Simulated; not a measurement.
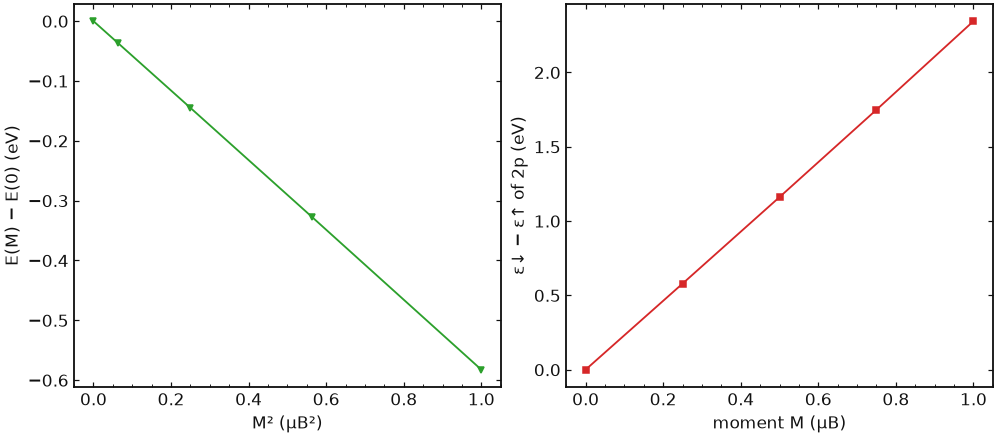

For N²⁺ in [He] 2s2 2p1, the spin moment of the 2p shell is fixed at a series of values. Level of theory: non-relativistic Kohn-Sham, LDA (Slater exchange, Perdew-Wang correlation), spin-polarised, spherical densities, point nucleus. Computed with the in-house radial solver. The plot shows the energy and the exchange splitting.

Q: What is the spin-polarisation energy, and which exchange integral follows?

A: The energy falls with the moment, to −0.582 eV at M = 1 μB, the largest moment run; with one electron or hole in the shell the exact energy would hardly depend on M, so most of the fall is the functional's fractional-spin error. A fit E = −I M²/4 gives an exchange integral I of about 2.3 eV, and the exchange splitting grows nearly in proportion to M, to 2.34 eV (2.3 eV per μB).

Run times: 5 timed runs behind this took 0.04 to 0.05 s of wall time each (median 0.05 s), on one thread (processor not recorded).
